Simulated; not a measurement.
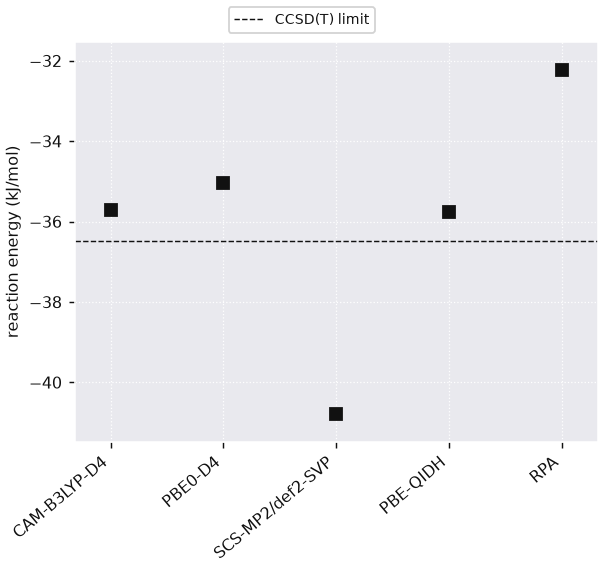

Electronic reaction energy of GeBrClF₂ ([F][Ge]([F])([Cl])[Br]) + GaH₂Cl ([Cl][GaH2]) → GeHBrClF ([F][GeH]([Cl])[Br]) + GaHClF ([F][GaH][Cl]) (SMILES in brackets) at several levels (functionals in def2-TZVPP unless a basis is named), isolated molecules at PBE0-D4 triple-zeta geometries, minima by their frequencies, no zero-point or thermal terms. The line is frozen-core CCSD(T) at the basis limit (MP2 extrapolated from triple and quadruple zeta, plus CCSD(T) less MP2 in a smaller set). PBE-QIDH and RPA hold a correlation term that converges slowly with the basis, so part of the distance to the limit is basis error. No dispersion term is added to PBE-QIDH. The distance of SCS-MP2/def2-SVP to the limit includes basis error.

> What do zero-point energy and temperature add?

Zero-point change 3.2 kJ/mol; at 298.15 K and 1 bar the CCSD(T) limit plus thermal terms gives an enthalpy of reaction of −34.1 and a free energy of −37.2 kJ/mol (harmonic PBE0-D4 modes, ideal gas).

> Which level comes closest to the line (CCSD(T) limit), and which misses most?

Closest PBE-QIDH (−35.8 kJ/mol) and CAM-B3LYP-D4 (−35.7 kJ/mol), against −36.5 kJ/mol; farthest SCS-MP2/def2-SVP (−40.8 kJ/mol).

Known limits of this run: no scalar relativity up to krypton; outer-core shells are correlated without core-valence functions, which makes the correlated values less sure.
